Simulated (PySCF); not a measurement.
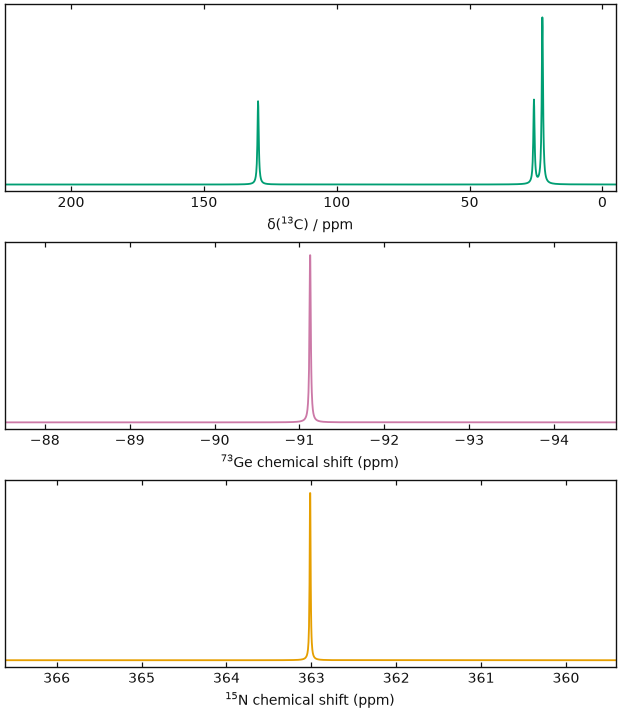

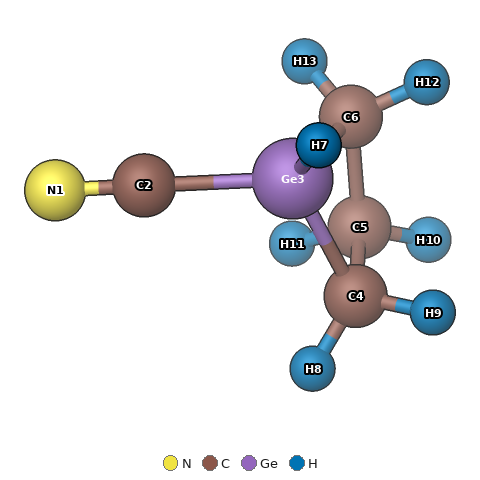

Spectrum and numbered structure of C₄H₇GeN, SMILES N#[C][GeH]1[CH2]C[CH2]1, singlet. GIAO shifts, PBE0/pcSseg-1 (IEF-PCM cyclohexane) with PySCF 2.14.0, at a PBE0-D3(BJ)/def2-SVP geometry (no frequency check), against TMS for ¹³C, GeMe₄ for ⁷³Ge and NH₃ for ¹⁵N computed at the same level (¹⁵N: a single molecule, while the usual scales start at liquid NH₃ or nitromethane; multiply bonded nitrogen can come out tens of ppm too deshielded). fully decoupled, line heights follow the number of nuclei, widths are arbitrary (no quadrupolar broadening); values of one conformer, averaged over methyl-type rotors and exact or near symmetry; other conformers aren't averaged in.

Q: Which atoms give which ¹³C line?

A:
```tsv
δ (ppm)	nuclei	atoms
129.6	1	C2
25.8	1	C5
22.6	2	C4, C6
```

Q: Where does the ⁷³Ge line lie?

A: At −91.1 ppm (Ge3).

Q: Where does the ¹⁵N line lie?

A: At 363.0 ppm (N1).

Known limits of this run: relativity, spin-orbit coupling included, is left out, which matters for Ge nuclei and their neighbours.

Cost: the PBE0/pcSseg-1 NMR shielding run behind this (13 atoms in its input) took 34 s of wall time on one thread (processor not recorded).
